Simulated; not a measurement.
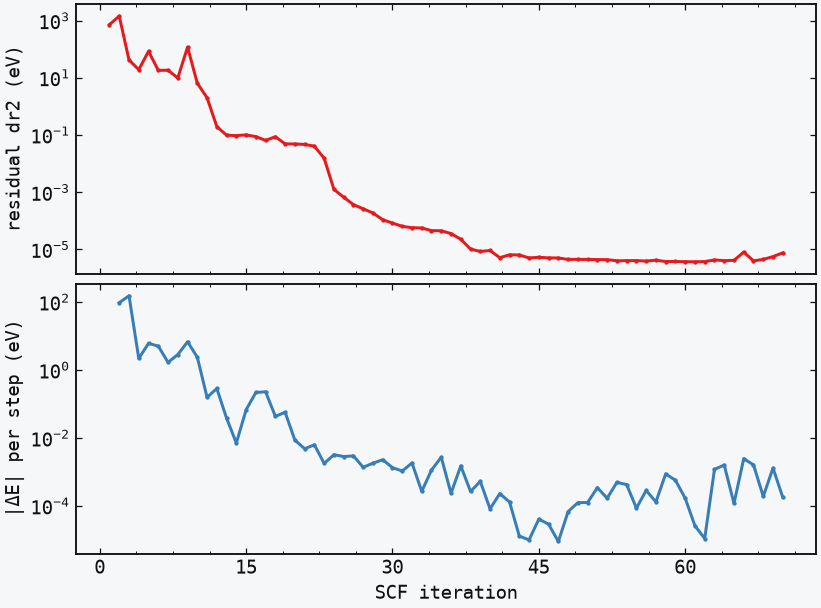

The plot shows the SCF iterations of a calculation: density residual dr2, step-to-step change of the Harris–Foulkes energy. dr2 is the charge part; the magnetisation has a residual of its own.

The run: DyBi2BrO4F (defect cell, 9 atoms in the cell), by DFT, r2SCAN, PAW, plane waves, scalar-relativistic; cutoff 500 eV, 3×3×2 k-mesh, tetrahedron occupations, collinear spins.
Setting under test: tetrahedron occupations.

Question: How did this run end?

Answer: Not converged after 70 iterations. After 1 sharp jump up on the way, the residual stalls around 4 × 10⁻⁶ from about step 39 on. The program keeps the magnetisation out of the quasi-Newton mixer until iteration 8 and then restarts the mixer with it.

Time and hardware: the run behind this (9 atoms in its input) lasted 3.1 min of wall time on 2 threads of Arm Neoverse V1, with a peak memory of 0.71 GiB. The host was shared, so the time is rough. The program was a development build.
